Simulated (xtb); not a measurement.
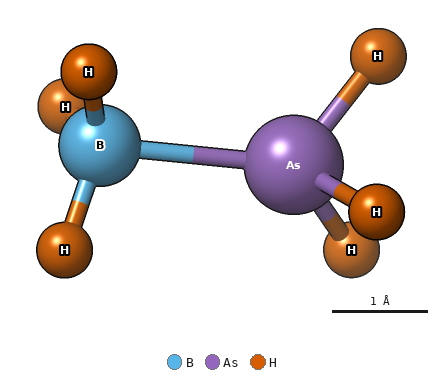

Figure 1. The structure (ball-and-stick view, seen at a tilt). Bond lengths as drawn: As–B 2.06 Å, As–H 1.49 Å and B–H 1.19 Å.

Single-point calculation, with input and output: BAsH$_{6}$

The run: single-point calculation of BAsH$_{6}$, SMILES [BH3-][AsH3+]. Method and program: GFN2-xTB, ALPB solvent dmso (xtb 6.7.1).

The geometry comes from this level: GFN2-xTB.

## The input (struc.xyz)
```
8

B     -0.65112     0.19015    -1.01960
As     0.44710    -0.12810     0.69673
H     -1.75087    -0.15125    -0.72084
H     -0.12230    -0.50364    -1.82850
H     -0.53512     1.35770    -1.21815
H      0.13312     0.54559     1.98395
H      0.57691    -1.47021     1.32186
H      1.90229     0.15977     0.78454
```

## File .CHRG
```
0
```

## File .UHF
```
0
```

Run as:
```bash
xtb struc.xyz --sp --alpb dmso | tee out.txt
```

## Log
```
* xtb version 6.7.1
   ID    Z sym.   atoms
    1    5 B      1
    2   33 As     2
    3    1 H      3-8

           -------------------------------------------------
          |                Calculation Setup                |
           -------------------------------------------------

          program call               : xtb struc.xyz --sp --alpb dmso
          coordinate file            : struc.xyz
          omp threads                :                     1

           -------------------------------------------------
          |                 G F N 2 - x T B                 |
           -------------------------------------------------

      * Hamiltonian:
        H0-scaling (s, p, d)           1.850000    2.230000    2.230000
        zeta-weighting                 0.500000
      * Dispersion:
        s8                             2.700000
        a1                             0.520000
        a2                             5.000000
        s9                             5.000000
      * Repulsion:
        kExp                           1.500000    1.000000
        rExp                           1.000000
      * Coulomb:
        alpha                          2.000000
        third order                    shell-resolved
        anisotropic                    true
        a3                             3.000000
        a5                             4.000000
        cn-shift                       1.200000
        cn-exp                         4.000000
        max-rad                        5.000000

      * Solvation model:               ALPB
        Solvent                        dmso
        Parameter file                 internal GFN2-xTB/ALPB
        Dielectric constant                4.6680E+01
        Reference state                gsolv [1 M gas/solution]
        Free energy shift                  7.1947E-03 Eh       4.5147E+00 kcal/mol
        Temperature                        2.9815E+02 K
        Density                            1.1000E+00 kg/L
        Solvent mass                       7.8130E+01 g/mol
        Interaction kernel             P16
        Born radius scaling (c1)           1.7927E+00
        Born radii integrator          GBOBC
        Born offset                        0.0000E+00 a0       0.0000E+00 AA
        H-bond correction              true
        Ion screening                  false
        Surface tension                    1.0000E-05 Eh       1.5569E+01 dyn/cm
        Grid points                               230 per atom

          ...................................................
          :                      SETUP                      :
          :.................................................:
          :  # basis functions                  20          :
          :  # atomic orbitals                  19          :
          :  # shells                           11          :
          :  # electrons                        14          :
          :  max. iterations                   250          :
          :  Hamiltonian                  GFN2-xTB          :
          :  restarted?                      false          :
          :  GBSA solvation                   true          :
          :  PC potential                    false          :
          :  electronic temp.          300.0000000     K    :
          :  accuracy                    1.0000000          :
          :  -> integral cutoff          0.2500000E+02      :
          :  -> integral neglect         0.1000000E-07      :
          :  -> SCF convergence          0.1000000E-05 Eh   :
          :  -> wf. convergence          0.1000000E-03 e    :
          :  Broyden damping             0.4000000          :
          :  net charge                          0          :
          :  unpaired electrons                  0          :
          ...................................................

 iter      E             dE          RMSdq      gap      omega  full diag
   1     -6.4718251 -0.647183E+01  0.184E+01    6.59       0.0  T
   2     -6.6326187 -0.160794E+00  0.648E+00    7.85       1.0  T
   3     -6.6632498 -0.306312E-01  0.610E+00    6.61       1.0  T
   4     -6.6835724 -0.203226E-01  0.323E+00    7.03       1.0  T
   5     -6.6926231 -0.905071E-02  0.156E+00    6.74       1.0  T
   6     -6.6948290 -0.220587E-02  0.130E+00    6.92       1.0  T
   7     -6.6967981 -0.196914E-02  0.318E-01    6.84       1.0  T
   8     -6.6969516 -0.153452E-03  0.102E-01    6.85       1.0  T
   9     -6.6969660 -0.144044E-04  0.114E-02    6.85       3.1  T
  10     -6.6969659  0.904582E-07  0.770E-03    6.85       4.6  T
  11     -6.6969660 -0.873570E-07  0.431E-03    6.86       8.2  T
  12     -6.6969660 -0.350895E-07  0.105E-03    6.86      33.5  T
  13     -6.6969660 -0.318583E-08  0.105E-04    6.86     337.7  T
  14     -6.6969660 -0.707256E-11  0.173E-05    6.86    2040.9  T

   *** convergence criteria satisfied after 14 iterations ***

         #    Occupation            Energy/Eh            Energy/eV
      -------------------------------------------------------------
         1        2.0000           -0.6253792             -17.0174
         2        2.0000           -0.4970051             -13.5242
         3        2.0000           -0.4720533             -12.8452
         4        2.0000           -0.4718109             -12.8386
         5        2.0000           -0.4226835             -11.5018
         6        2.0000           -0.4116165             -11.2007
         7        2.0000           -0.4115361             -11.1985 (HOMO)
         8                         -0.1596134              -4.3433 (LUMO)
         9                         -0.1587198              -4.3190
        10                         -0.0876567              -2.3853
        11                         -0.0116897              -0.3181
        12                         -0.0106171              -0.2889
       ...                                ...                  ...
        19                          0.9737840              26.4980
      -------------------------------------------------------------
                  HL-Gap            0.2519227 Eh            6.8552 eV
             Fermi-level           -0.2855748 Eh           -7.7709 eV

 SCC (total)                   0 d,  0 h,  0 min,  0.002 sec
 SCC setup                      ...        0 min,  0.000 sec (  7.062%)
 Dispersion                     ...        0 min,  0.000 sec (  1.151%)
 classical contributions        ...        0 min,  0.000 sec (  0.313%)
 integral evaluation            ...        0 min,  0.000 sec ( 16.169%)
 iterations                     ...        0 min,  0.001 sec ( 52.110%)
 molecular gradient             ...        0 min,  0.000 sec ( 21.284%)
 printout                       ...        0 min,  0.000 sec (  1.701%)

         :::::::::::::::::::::::::::::::::::::::::::::::::::::
         ::                     SUMMARY                     ::
         :::::::::::::::::::::::::::::::::::::::::::::::::::::
         :: total energy              -6.645512709418 Eh    ::
         :: total w/o Gsasa/hb        -6.639884712029 Eh    ::
         :: gradient norm              0.004923745945 Eh/a0 ::
         :: HOMO-LUMO gap              6.855165607355 eV    ::
         ::.................................................::
         :: SCC energy                -6.696965170714 Eh    ::
         :: -> isotropic ES            0.031410773033 Eh    ::
         :: -> anisotropic ES          0.008272204274 Eh    ::
         :: -> anisotropic XC          0.002890348275 Eh    ::
         :: -> dispersion             -0.003448121464 Eh    ::
         :: -> Gsolv                  -0.007134279329 Eh    ::
         ::    -> Gelec               -0.001506281941 Eh    ::
         ::    -> Gsasa               -0.011236352347 Eh    ::
         ::    -> Ghb                 -0.001586339090 Eh    ::
         ::    -> Gshift               0.007194694049 Eh    ::
         :: repulsion energy           0.051452461296 Eh    ::
         :: add. restraining           0.000000000000 Eh    ::
         :: total charge               0.000000000000 e     ::
         :::::::::::::::::::::::::::::::::::::::::::::::::::::

           -------------------------------------------------
          |                Property Printout                |
           -------------------------------------------------

    * Orbital Energies and Occupations

         #    Occupation            Energy/Eh            Energy/eV
      -------------------------------------------------------------
         1        2.0000           -0.6253792             -17.0174
         2        2.0000           -0.4970051             -13.5242
         3        2.0000           -0.4720533             -12.8452
         4        2.0000           -0.4718109             -12.8386
         5        2.0000           -0.4226835             -11.5018
         6        2.0000           -0.4116165             -11.2007
         7        2.0000           -0.4115361             -11.1985 (HOMO)
         8                         -0.1596134              -4.3433 (LUMO)
         9                         -0.1587198              -4.3190
        10                         -0.0876567              -2.3853
        11                         -0.0116897              -0.3181
        12                         -0.0106171              -0.2889
        13                          0.1273634               3.4657
        14                          0.2729326               7.4269
        15                          0.2736911               7.4475
        16                          0.3562218               9.6933
        17                          0.6936788              18.8760
        18                          0.9707877              26.4165
        19                          0.9737840              26.4980
      -------------------------------------------------------------
                  HL-Gap            0.2519227 Eh            6.8552 eV
             Fermi-level           -0.2855748 Eh           -7.7709 eV

     #   Z          covCN         q      C6AA      α(0)
     1   5 B        3.736     0.186    19.510     7.134
     2  33 As       3.861     0.075   212.016    26.682
     3   1 H        0.932    -0.116     6.146     3.876
     4   1 H        0.932    -0.116     6.148     3.877
     5   1 H        0.932    -0.116     6.155     3.879
     6   1 H        0.973     0.029     2.593     2.517
     7   1 H        0.973     0.029     2.600     2.520
     8   1 H        0.973     0.029     2.588     2.514

 Mol. C6AA /au·bohr⁶  :        972.066185
 Mol. C8AA /au·bohr⁸  :      39180.354082
 Mol. α(0) /au        :         52.999156

Wiberg/Mayer (AO) data.
largest (>0.10) Wiberg bond orders for each atom

 ---------------------------------------------------------------------------
     #   Z sym  total        # sym  WBO       # sym  WBO       # sym  WBO
 ---------------------------------------------------------------------------
     1   5 B    3.509 --     5 H    0.893     4 H    0.893     3 H    0.893
                             2 As   0.705
     2  33 As   3.751 --     7 H    0.930     6 H    0.930     8 H    0.929
                             1 B    0.705
     3   1 H    0.987 --     1 B    0.893
     4   1 H    0.987 --     1 B    0.893
     5   1 H    0.987 --     1 B    0.893
     6   1 H    0.999 --     2 As   0.930
     7   1 H    0.999 --     2 As   0.930
     8   1 H    0.999 --     2 As   0.929
 ---------------------------------------------------------------------------

Topologies differ in total number of bonds
Writing topology from bond orders to xtbtopo.mol

molecular dipole:
                 x           y           z       tot (Debye)
 q only:        0.506      -0.146       0.790
   full:        0.750      -0.215       1.169       3.572
molecular quadrupole (traceless):
                xx          xy          yy          xz          yz          zz
 q only:        0.028       0.033       0.096      -0.149       0.051      -0.124
  q+dip:        0.081       0.107       0.373      -0.553       0.175      -0.454
   full:        0.176       0.268       0.970      -1.401       0.424      -1.145

           -------------------------------------------------
          | TOTAL ENERGY               -6.645512709418 Eh   |
          | GRADIENT NORM               0.004923745945 Eh/α |
          | HOMO-LUMO GAP               6.855165607355 eV   |
           -------------------------------------------------

------------------------------------------------------------------------
------------------------------------------------------------------------
 total:
 *  cpu-time:     0 d,  0 h,  0 min,  0.008 sec
 * ratio c/w:     1.000 speedup
 SCF:
 *  cpu-time:     0 d,  0 h,  0 min,  0.002 sec
 * ratio c/w:     1.000 speedup
```

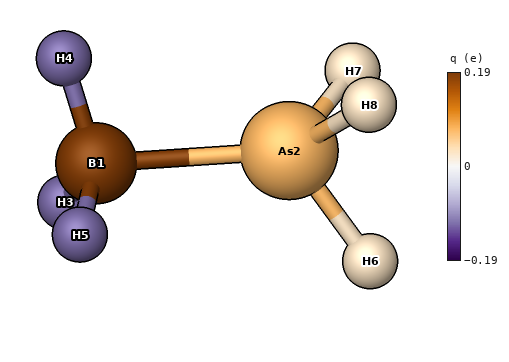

Figure 2. Mulliken charges, as the colour of each atom (ball-and-stick view, seen at a tilt; atoms are numbered from 1 in the order of the input). By element: B +0.19, As +0.08 and H −0.12 to +0.03 e.

## Summary

```csv
quantity,value
outcome,converged
electrons treated,14
total energy,−6.645513 hartree
dispersion energy,−0.003448 hartree
solvation energy,−0.007134 hartree
basis functions,20
HOMO,−11.20 eV
LUMO,−4.34 eV
dipole moment,3.57 D
hardware,"1 thread of Intel Xeon (Granite Rapids), 64 GiB of memory available, shared host"
peak memory,0.07 GiB
```
